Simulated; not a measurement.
# Run report: LuClF, single-point calculation

- system: LuClF (slab, 3 atoms in the cell)
- method: DFT, PBE, dispersion d3bj, paw_fr, spin-orbit coupling

The run did not end well.

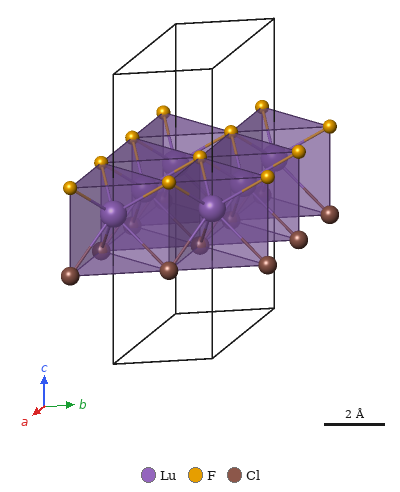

**Figure 1.** The structure (polyhedral view of the 2 × 1 repeat of the cell, with the vacuum cut short, seen slightly off an axis; polyhedra are completed across the faces of the cell).

**Input file**
```yaml
crystal:
  lattice:
    - [3.3840073885, 0.0, 0.0]
    - [-1.6920036943, 2.9306363651, 0.0]
    - [0.0, 0.0, 32.0]
  atoms:
    - { symbol: Lu, position: [0.0, 0.0, 0.5056845848], spin: 0.23, spin_axis: [0, 0, 1] }
    - { symbol: F, position: [0.3333333333, 0.6666666667, 0.544940821] }
    - { symbol: Cl, position: [0.3333333333, 0.6666666667, 0.4493745942] }
  periodic: [true, true, false]
kpoints:
  mp_grid: { grid: [9, 9, 1], shift: [0.5, 0.5, 0.0] }
hamiltonian:
  xc: pbe
  dispersion: d3bj
  pseudopotentials: { kind: paw_fr }
scf:
  occupations: { method: gaussian, width: 0.02 }
  lower_state_search: "off"
output:
  forces: true
  eigenvalues: true
  stress: true
magnetization:
  noncollinear: true
  spin_orbit: true
```

Launch command:
```bash
dft run input.yaml --threads 4 --pin off --max-ram 10240MiB --backend cpu --events-out ev --progress --plain --runs-dir out
```

**Output**
```
Warning: crystal.symmetry: narrowed to the stabiliser of the k-point mesh — unitary ops 3 → 1, anti-unitary 3 → 1; excluded 4 operations that carry a point of the 9×9×1 mesh (shift [0.5, 0.5, 0]) off the mesh (the run samples exactly the mesh kpoints.mp_grid names, as under crystal.symmetry.detect: false, and its converged state has the mesh's symmetry, not the crystal's; ε∞, the Born charges and the force constants of a linear response (`dielectric:` by the response, `phonons.method: dfpt`) are averaged over those of the crystal's operations that the state keeps within a tolerance, where `mesh_tensors`, `unaveraged_element` or `gamma_mean_max_change_ev_ang2` stands beside them; a row that `dielectric.field_direction` solves alone is averaged likewise, with nothing beside; a Γ-centred mesh of equal divisions is mapped onto itself by every operation and keeps the whole group, as does a half-shifted one under kpoints.further_shifts: images)
Warning: output.stress: scf.convergence.dr2_threshold = 1e-7 eV (the SCF's general default) is looser than the 3e-10 eV advised for a printed stress (1e-10 eV for each atom of the cell: 3). What an SCF threshold leaves in a stress goes as its square root, and in the free energy as the threshold itself, and one threshold admits the most on a small cell: of the crystals measured, under no hybrid functional and no lock of the moments, on runs that ended without the residual-converged pass, on stresses that held no estimate of that error, the worst erred by over 100 MPa in a component at 1e-7 eV an atom and by under 5 at 1e-10. Set scf.convergence.dr2_threshold to 3e-10 eV or tighter. The threshold is an SCF's pass mark: one that does not reach it within its budget of iterations ends unconverged, or closes short of it on a stop that the run arms, and scf.convergence.dr2_threshold's page says what that costs each kind of run
Engine: dft, x86_64-unknown-linux-gnu
Pseudopotentials: kind: paw_fr
Pseudopotential: Lu, paw_fr, valence charge 25, recommended cutoff 420 eV (normal), Lu.paw#standard-fr
Pseudopotential: F, paw_fr, valence charge 7, recommended cutoff 420 eV (normal), F.paw#standard-fr
Pseudopotential: Cl, paw_fr, valence charge 7, recommended cutoff 420 eV (normal), Cl.paw#standard-fr
Functional definition: PBE
  parameter kappa = 0.804
  parameter beta = 0.06672455060314922
  exchange = pbe_x(kappa = kappa, mu = beta*pi^2/3)
  correlation = pbe_c(beta = beta)
Crystal: 3 atoms, lattice volume = 317.353 Å³
Basis set: ecut = 420 eV, 6227 PW (Γ), exchange–correlation on 48×48×432 points (8 copies of the dense FFT grid, shifted against one another)
Bands: 48, of which v1, the nominal top of the filled ones, is band 39 counted from 1 (38 counted from 0)
Symmetry: 1 space group operations + 1 with time reversal
k-points: 45 of 81 (time reversal used)
Projection manifold: j_resolved (fully-relativistic pseudo-atomic orbitals)
Non-local potential: Lu, projectors of the file, l = 0: 3, l = 1: 4, l = 2: 4, l = 3: 6
Non-local potential: F, projectors of the file, l = 0: 2, l = 1: 4, l = 2: 2
Non-local potential: Cl, projectors of the file, l = 0: 2, l = 1: 4, l = 2: 4
PAW form: soft (Blöchl's): semilocal exchange-correlation on the pseudo side does not see the compensation charge
PAW one-centre angular grid: Lu, 590 points (default); XC on 64 Gauss nodes
PAW one-centre angular grid: F, 110 points (default); XC on 64 Gauss nodes
PAW one-centre angular grid: Cl, 110 points (default); XC on 64 Gauss nodes
Initial density: superposition of atomic densities (neutral atoms: chi_scale 0, normalization atom)
Starting moments: Σ|m| = 0.23 μB on 1 of 3 sites
Initial wavefunctions: pseudopotential atomic-orbital guess
Functional: x = pbe(κ = 0.804, μ = 0.2195149727645171), c = pbe(β = 0.06672455060314922)
SCF iter   1: F=—  HF=-16642.924141 eV  |F-HF|=—  |Δ(HF+E_count)|=         —  Δρ=2.83e-2  dr2=2.64e0  dr2_m=5.48e-2  ethr=3.10e-3  |M|=1.41e-1 ∫|m|=1.41e-1 μB  |m|>n=3.3e-1 m-floor=3.3e-1 τ_xc=0.0e0 mc-row=3.3e-1  β_m=0.30  ⟨swp⟩=10.7  Hψ=15099  notcnv=0  defer=2
preconditioner: auto → none  [metal: Δε(μ)=0.007 eV  Ē_g=12.197 eV  σ=0.020 eV  W_gap=0.19  n_scr=18 (ndim 8)  ℏωp=12.0 eV  f_vac=0.799  D(μ)=6.07/eV (n_scr^D=18)  sad-step TF]
SCF iter   2: F=—  HF=-16642.362268 eV  |F-HF|=—  |Δ(HF+E_count)|=   5.62e-1  Δρ=1.19e-2  dr2=7.01e-1  dr2_m=2.86e-2  ethr=3.10e-3  |M|=2.89e-1 ∫|m|=2.89e-1 μB  |m|>n=2.8e-1 m-floor=2.8e-1 τ_xc=2.8e-5 mc-row=2.8e-1 uncertified=1  β_m=0.30  ⟨swp⟩=3.6  Hψ=4478  notcnv=0  defer=170
SCF iter   3: F=—  HF=-16642.194295 eV  |F-HF|=—  |Δ(HF+E_count)|=   1.68e-1  Δρ=6.43e-3  dr2=1.04e-1  dr2_m=2.24e-2  ethr=1.80e-3  |M|=4.79e-1 ∫|m|=4.80e-1 μB  |m|>n=2.3e-1 m-floor=2.3e-1 τ_xc=1.2e-4 mc-row=2.3e-1 uncertified=15  β_m=0.30  ⟨swp⟩=4.4  Hψ=5278  notcnv=0  defer=170
SCF iter   4: F=—  HF=-16642.216309 eV  |F-HF|=—  |Δ(HF+E_count)|=   2.20e-2  Δρ=5.87e-3  dr2=2.53e-2  dr2_m=2.50e-2  ethr=2.66e-4  |M|=6.65e-1 ∫|m|=6.66e-1 μB  |m|>n=2.3e-1 m-floor=2.3e-1 τ_xc=4.1e-4 mc-row=2.3e-1 uncertified=295  β_m=1.00  ⟨swp⟩=5.2  Hψ=4884  notcnv=0  defer=172
SCF iter   5: F=—  HF=-16642.355139 eV  |F-HF|=—  |Δ(HF+E_count)|=   1.39e-1  Δρ=4.83e-3  dr2=8.36e-3  dr2_m=1.70e-2  ethr=6.49e-5  |M|=9.97e-1 ∫|m|=9.99e-1 μB  |m|>n=3.4e-1 m-floor=3.4e-1 τ_xc=1.9e-3 mc-row=3.4e-1 uncertified=4002  β_m=1.00  ⟨swp⟩=6.9  Hψ=6109  notcnv=0  defer=177
SCF iter   6: F=—  HF=-16642.413770 eV  |F-HF|=—  |Δ(HF+E_count)|=   5.86e-2  Δρ=9.09e-4  dr2=2.19e-3  dr2_m=5.75e-4  ethr=2.14e-5  |M|=9.98e-1 ∫|m|=1.00e0 μB  |m|>n=4.5e-1 m-floor=4.5e-1 τ_xc=4.9e-3 mc-row=4.5e-1 uncertified=15753  β_m=0.30  ⟨swp⟩=5.8  Hψ=6069  notcnv=0  defer=189
SCF iter   7: F=—  HF=-16642.414147 eV  |F-HF|=—  |Δ(HF+E_count)|=   3.77e-4  Δρ=6.35e-4  dr2=6.57e-4  dr2_m=3.03e-4  ethr=5.62e-6  |M|=9.98e-1 ∫|m|=1.00e0 μB  |m|>n=4.6e-1 m-floor=4.6e-1 τ_xc=6.1e-3 mc-row=4.6e-1 uncertified=15872  β_m=0.30  ⟨swp⟩=4.0  Hψ=4559  notcnv=0  defer=189
Mixer restart at iter 7: flushing history
spin-set hold released at iteration 7 (site moments contracting): the magnetisation degrees of freedom join the quasi-Newton model from the next iteration; the mixer history was flushed
SCF iter   8: F=—  HF=-16642.414474 eV  |F-HF|=—  |Δ(HF+E_count)|=   3.26e-4  Δρ=4.64e-4  dr2=1.77e-4  dr2_m=1.62e-4  ethr=1.69e-6  |M|=9.98e-1 ∫|m|=1.00e0 μB  |m|>n=4.5e-1 m-floor=4.5e-1 τ_xc=7.0e-3 mc-row=4.5e-1 uncertified=16607  β_m=0.55  ⟨swp⟩=3.0  Hψ=4513  notcnv=0  defer=189
SCF iter   9: F=—  HF=-16642.415328 eV  |F-HF|=—  |Δ(HF+E_count)|=   8.54e-4  Δρ=3.59e-4  dr2=2.10e-3  dr2_m=1.87e-5  ethr=4.53e-7  |M|=9.98e-1 ∫|m|=1.00e0 μB  |m|>n=3.7e-1 m-floor=3.7e-1 τ_xc=8.9e-3 mc-row=3.7e-1 uncertified=23700  β_m=0.46  ⟨swp⟩=4.7  Hψ=6527  notcnv=0  defer=189
SCF iter  10: F=—  HF=-16642.415003 eV  |F-HF|=—  |Δ(HF+E_count)|=   3.24e-4  Δρ=1.67e-4  dr2=1.19e-4  dr2_m=1.56e-6  ethr=4.53e-7  |M|=9.98e-1 ∫|m|=1.00e0 μB  |m|>n=1.7e-1 m-floor=1.7e-1 τ_xc=9.9e-3 mc-row=1.7e-1 uncertified=37618  β_m=0.38  ⟨swp⟩=4.9  Hψ=6048  notcnv=0  defer=189
SCF iter  11: F=—  HF=-16642.414976 eV  |F-HF|=—  |Δ(HF+E_count)|=   2.72e-5  Δρ=3.56e-5  dr2=1.17e-6  dr2_m=9.38e-7  ethr=3.04e-7  |M|=9.98e-1 ∫|m|=1.00e0 μB  |m|>n=2.4e-1 m-floor=2.4e-1 τ_xc=1.0e-2 mc-row=2.4e-1 uncertified=33527  β_m=0.57  ⟨swp⟩=2.7  Hψ=4124  notcnv=0  defer=190
SCF iter  12: F=—  HF=-16642.414956 eV  |F-HF|=—  |Δ(HF+E_count)|=   1.99e-5  Δρ=1.88e-5  dr2=9.13e-7  dr2_m=6.04e-8  ethr=2.99e-9  |M|=9.98e-1 ∫|m|=1.00e0 μB  |m|>n=1.5e-3 m-floor=1.6e-3 τ_xc=1.0e-2 mc-row=1.6e-3 uncertified=233003  β_m=0.47  ⟨swp⟩=4.0  Hψ=6447  notcnv=0  defer=190
iter 13 did not close the SCF: its close was put off for a magnetic moment that had not settled (scf_convergence_deferred on its scf_iter line)
SCF iter  13: F=-16642.414955 eV  HF=-16642.414955 eV  |F-HF|=3.95e-8  |Δ(HF+E_count)|=   9.55e-7  Δρ=4.97e-6  dr2=5.65e-8  dr2_m=1.41e-8  ethr=2.56e-10  |M|=9.98e-1 ∫|m|=1.00e0 μB  |m|>n=0.0e0 m-floor=0.0e0 τ_xc=1.0e-2 mc-row=0.0e0 uncertified=10711  β_m=0.49  ⟨swp⟩=26.0  Hψ=23140  notcnv=0
```

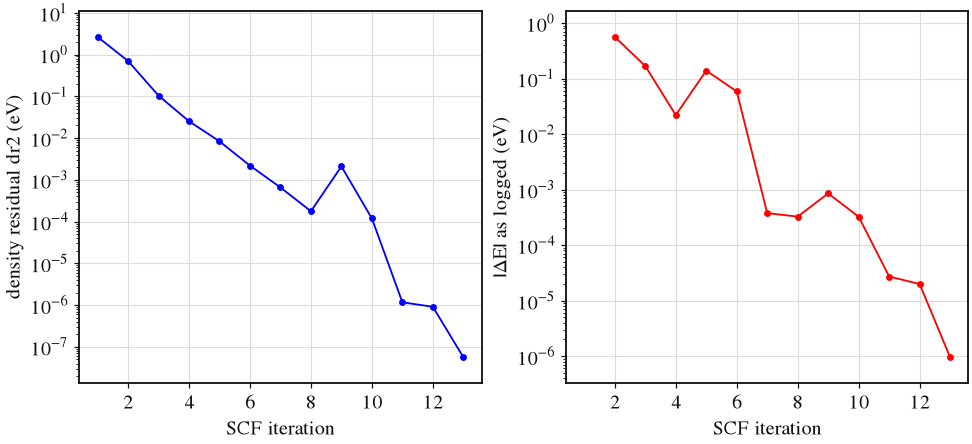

**Figure 2.** Convergence of the self-consistent field: density residual dr2 and size of the energy change against the SCF iteration. The run ended after 13 iterations.

```
Error: SIGTERM received: cancelled by the caller after 13 completed SCF iterations
```

**What the run reported**

```json
{"quantity": "outcome", "value": "stopped at the time limit"}
{"quantity": "hardware", "value": "4 threads of Intel Xeon (Sapphire Rapids), 16 GiB of memory available, shared host"}
{"quantity": "wall time", "value": "47 s (CPU time 3 min)"}
{"quantity": "peak memory", "value": "2.1 GiB"}
```

**What went wrong**

Settings chosen away from the usual ones: hamiltonian.pseudopotentials set to {"kind": "paw_fr"}; magnetization set to {"noncollinear": true, "spin_orbit": true} (from {"spin_polarized": true}); kpoints.mp_grid.shift set to [0.5, 0.5, 0.0]; basis.ecutwfc removed. The run was cut off by its time limit, so the output is incomplete. Warnings of the run: the SCF threshold is looser than advised for the printed stress; the k-point mesh lowers the symmetry that the run can use.
